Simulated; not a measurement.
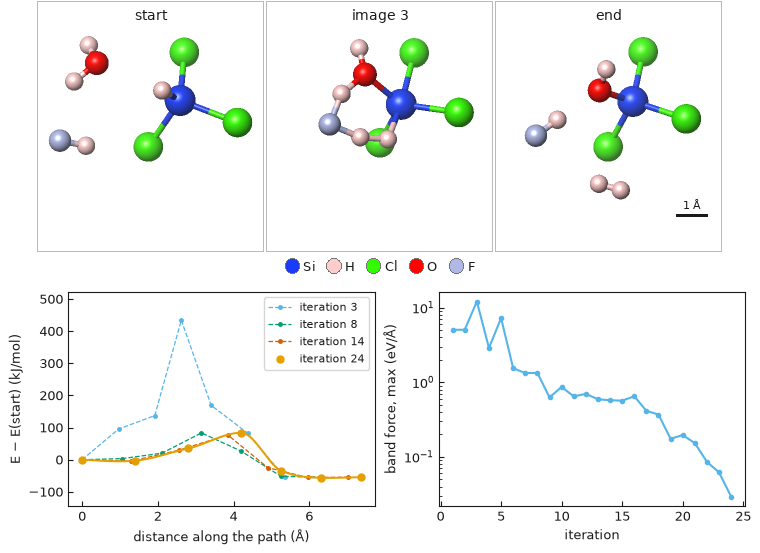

A search for the minimum-energy path of SiH4OCl3F by the nudged elastic band. Images are numbered from 0 (start) to 6 (end). The plot follows the band through its iterations. Style: ball-and-stick. Shown face on.

Computed with an electronic-structure code, RKS PBE0-D4/def2-SVP. Run with 5 movable images; climbing image.

> Did the band converge, and can the barrier be trusted?

The run is converged, with reservations. The band converged in 24 iterations. The largest component of the band force went from 5 to 0.029 eV/Å. The climbing image converged on the top of the path. The largest force component is 0.34 eV/Å at the start and 0.51 eV/Å at the end; unless such forces sit on atoms held in place, that end is no minimum, and the barrier measured from it can be far off. The first iteration put the highest image at 792.7 kJ/mol. Forward barrier 83.8 kJ/mol, backward barrier 138.1 kJ/mol, with image 3 at the top; the reaction energy is −54.3 kJ/mol. Image 5 lies below both ends, at −56.3 kJ/mol, so an end isn't at the bottom of its valley.

Cost: 3 min on 8 threads of Arm Neoverse V1 (shared host).
